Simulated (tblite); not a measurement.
**GFN1-xTB run of C2H5As (SMILES C1C[AsH]1)**

What is the energy difference between two shapes of C2H5As at GFN1-xTB? 

The calculation is run with tblite 0.8.0.

18 further runs of the same task are left out: 18 set aside as unsound or not needed.

## Step 1: The system as given

C2H5As has 8 atoms, charge 0, and is taken as a singlet. SMILES: `C1C[AsH]1`. Geometry: optimised at GFN1-xTB.

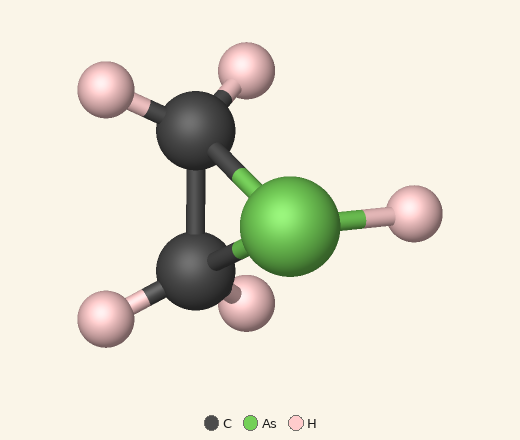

Viewed from a chosen angle; carbon dark grey, arsenic green, hydrogen pink.

## Step 2: Vibrational wavenumbers at GFN1-xTB

start.xyz reads:

```xyz
8
start geometry
C     -0.681561     0.198973    -0.414858
C      0.680164     0.430640     0.167634
As    -0.402844    -0.780920     1.252294
H     -0.733954    -0.341456    -1.350745
H     -1.362904     1.039279    -0.386142
H      0.867099     1.418675     0.567641
H      1.526589     0.043001    -0.383720
H      0.107401    -2.008201     0.547885
```

job.py reads:

```python
import json
import numpy as np
from tblite.interface import Calculator
from tblite.interface import symbols_to_numbers
from ase.data import atomic_masses

symbols = list(map(str, np.loadtxt("start.xyz", skiprows=2, usecols=0, dtype=str, ndmin=1)))
numbers = np.array(symbols_to_numbers(symbols))
positions = np.loadtxt("start.xyz", skiprows=2, usecols=(1, 2, 3), ndmin=2) / 0.52917721

calc = Calculator("GFN1-xTB", numbers, positions, charge=0, uhf=0)
calc.set("verbosity", 0)
calc.set("accuracy", 0.01)
result = calc.singlepoint()
h = 0.005  # bohr
n = positions.size
H, D = np.zeros((n, n)), np.zeros((n, 3))
for a in range(n):
    g, d = [], []
    for sign in (1, -1):
        x = positions.ravel().copy()
        x[a] += sign * h
        calc.update(x.reshape(-1, 3))
        y = calc.singlepoint()
        g.append(y.get('gradient').ravel())
        d.append(y.get('dipole'))
    H[a], D[a] = (g[0] - g[1]) / (2 * h), (d[0] - d[1]) / (2 * h)
mass = np.repeat(atomic_masses[numbers], 3)
H = (H + H.T) / 2 / np.sqrt(np.outer(mass, mass))
# project out translations and rotations
com = positions - atomic_masses[numbers] @ positions / atomic_masses[numbers].sum()
T = [np.tile(v, len(numbers)) for v in np.eye(3)] + [np.cross(com, v).ravel() for v in np.eye(3)]
U, sv, _ = np.linalg.svd((np.array(T) * np.sqrt(mass)).T)
Q = U[:, (sv > 1e-3 * sv.max()).sum():]
w, V = np.linalg.eigh(Q.T @ H @ Q)
freq = np.sign(w) * np.sqrt(np.abs(w)) * 5140.487
inten = (((Q @ V).T / np.sqrt(mass)) @ D) ** 2
inten = inten.sum(axis=1) * 974.88
print(f"E = {result.get('energy'):.8f} Eh, max gradient {np.abs(result.get('gradient')).max():.2e} Eh/bohr")
print("mode   frequency/cm^-1   IR/(km/mol)")
for i, (v, s) in enumerate(zip(freq, inten), 1):
    print(f"{i:4d} {v:14.2f} {s:14.3f}")
zpe = freq[freq > 0].sum() / 2 / 219474.63
print(f"imaginary modes: {(freq < -10).sum()}, zero-point energy {zpe:.6f} Eh = {zpe * 2625.4996:.4f} kJ/mol")
out = {k: np.asarray(result.get(k)).tolist() for k in ("energy", "gradient", "charges", "dipole", "orbital-energies", "orbital-occupations")}
out.update(symbols=symbols, positions=(positions * 0.529177210903).tolist(), frequencies=freq.tolist(), intensities=inten.tolist(), zpe=zpe)
json.dump(out, open("results.json", "w"))
```

On the command line:

```console
$ python job.py
```

The log of the run:

```text
E = -9.24485224 Eh, max gradient 1.64e-05 Eh/bohr
mode   frequency/cm^-1   IR/(km/mol)
   1         533.21         17.867
   2         547.58         12.810
   3         641.13         48.227
   4         717.65          2.785
   5         792.08         15.296
   6         834.61         15.264
   7         889.53         62.965
   8         955.72          8.374
   9         990.73         35.370
  10        1082.14         53.267
  11        1159.60          0.159
  12        1398.34          8.022
  13        1418.99          3.200
  14        2011.70        680.272
  15        3082.52         29.770
  16        3086.64         17.647
  17        3119.23          0.052
  18        3129.07         36.943
imaginary modes: 0, zero-point energy 0.060122 Eh = 157.8500 kJ/mol
```

Run time: 0.51 s. Hardware: 1 thread of Intel Xeon at 2.70GHz, shared host.

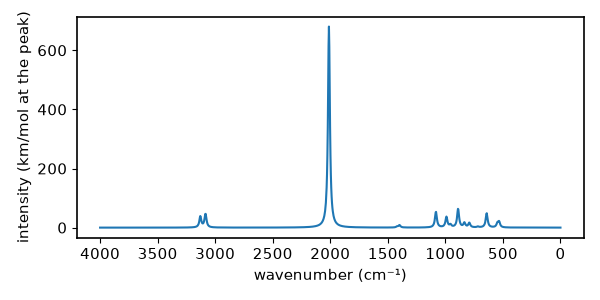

Harmonic infrared spectrum, unscaled, lines broadened by 10 cm⁻¹.

## Step 3: The distorted shape: energy and gradient at GFN1-xTB

xtb_job.py reads:

```python
import json
import numpy as np
from tblite.interface import Calculator

symbols = ["C", "C", "As", "H", "H", "H", "H", "H"]
numbers = np.array([6, 6, 33, 1, 1, 1, 1, 1])
positions = np.array([  # bohr
    [-2.567314, 0.998046, 0.008251],
    [-0.005904, 1.433552, 1.104046],
    [-2.043576, -0.859555, 3.150790],
    [-2.692792, -0.053644, -1.740105],
    [-3.876157, 2.571639, 0.080117],
    [0.353296, 3.290605, 1.889341],
    [2.893719, 0.071413, -0.705756],
    [-1.082103, -3.214418, 1.843647],
])

calculator = Calculator("GFN1-xTB", numbers, positions, charge=0, uhf=0)
calculator.set("verbosity", 0)
calculator.set("accuracy", 0.1)
calculator.add("spin-polarization", 1.0)
result = calculator.singlepoint()

print(f"E(total): {result.get('energy') * 2625.4996:.8f} kJ/mol")
eps = np.atleast_2d(result.get("orbital-energies")) * 27.211386
occ = np.atleast_2d(result.get("orbital-occupations"))
filled = occ.sum(axis=0) if eps.shape[0] == 1 else occ[0]
homo = np.nonzero(filled > 0.5)[0].max()
print("  MO   occupation   energy/eV")
for i in range(max(0, homo - 4), min(eps.shape[1], homo + 5)):
    print(f"{i + 1:4d} {filled[i]:10.4f} {eps[0, i]:12.4f}")
mu = result.get("dipole") * 2.541746
print(f"|mu|: {np.linalg.norm(mu):.4f} D, components " + " ".join(f"{c:.4f}" for c in mu))
q = result.get("charges")
g = result.get("gradient")
print("atom     charge      dE/dx        dE/dy        dE/dz   (Eh/bohr)")
for i, s in enumerate(symbols):
    print(f"{s:<2}{i + 1:<3} {q[i]:9.4f} {g[i, 0]:12.7f} {g[i, 1]:12.7f} {g[i, 2]:12.7f}")
print(f"gradient norm {np.linalg.norm(g):.6f} Eh/bohr")
out = {k: np.asarray(result.get(k)).tolist() for k in ("energy", "gradient", "charges", "dipole", "orbital-energies", "orbital-occupations")}
out.update(symbols=symbols, positions=(positions * 0.529177210903).tolist())
json.dump(out, open("results.json", "w"))
```

On the command line:

```console
$ python xtb_job.py
```

The log of the run:

```text
E(total): -23951.10647370 kJ/mol
  MO   occupation   energy/eV
   5     1.0000     -13.9074
   6     1.0000     -12.7319
   7     1.0000     -12.0739
   8     1.0000     -11.6704
   9     1.0000     -11.0209
  10     0.0000      -8.2458
  11     0.0000      -5.9201
  12     0.0000      -5.0673
  13     0.0000      -3.1204
|mu|: 1.0922 D, components -0.7768 0.5976 -0.4819
atom     charge      dE/dx        dE/dy        dE/dz   (Eh/bohr)
C 1     -0.0880   -0.0060209    0.0003972    0.0042603
C 2     -0.0486   -0.0310189    0.0276873    0.0180208
As3      0.0920   -0.0112420    0.0020646    0.0021798
H 4      0.0346    0.0006827   -0.0006322   -0.0000101
H 5      0.0307   -0.0023432   -0.0013435    0.0026070
H 6      0.0263   -0.0080255    0.0028957    0.0075287
H 7     -0.0304    0.0556019   -0.0284393   -0.0341175
H 8     -0.0166    0.0023660   -0.0026298   -0.0004691
gradient norm 0.086400 Eh/bohr
```

It took 0.25 s on 1 thread of Intel Xeon at 2.70GHz, shared host.

## Step 4: Summary of results

At GFN1-xTB:

| quantity | value |
| --- | --- |
| first shape: total energy | -9.24485 Eh |
| first shape: dipole moment | 1.03 D |
| first shape: HOMO energy | -10.98 eV |
| first shape: LUMO energy | -5.93 eV |
| first shape: HOMO–LUMO gap | 5.06 eV |
| first shape: largest force on an atom | 0.001 eV/Å |
| first shape: lowest harmonic wavenumber | 533 cm⁻¹ |
| first shape: highest harmonic wavenumber | 3129 cm⁻¹ |
| first shape: zero-point energy | 157.9 kJ/mol |
| distorted shape: total energy | -9.12249 Eh |
| distorted shape: dipole moment | 1.09 D |
| distorted shape: HOMO energy | -11.02 eV |
| distorted shape: LUMO energy | -8.25 eV |
| distorted shape: HOMO–LUMO gap | 2.78 eV |
| distorted shape: largest force on an atom | 3.659 eV/Å |
| energy change with the atoms displaced | 3.330 eV |

In words: With the atoms displaced the energy rises by 3.33 eV (77 kcal/mol). All 18 modes (first shape) are real, so the shape is a minimum at this level. Mulliken charges (first shape) run from -0.09 on C2 to +0.10 on As3. Mulliken charges (distorted shape) run from -0.09 on C1 to +0.09 on As3.
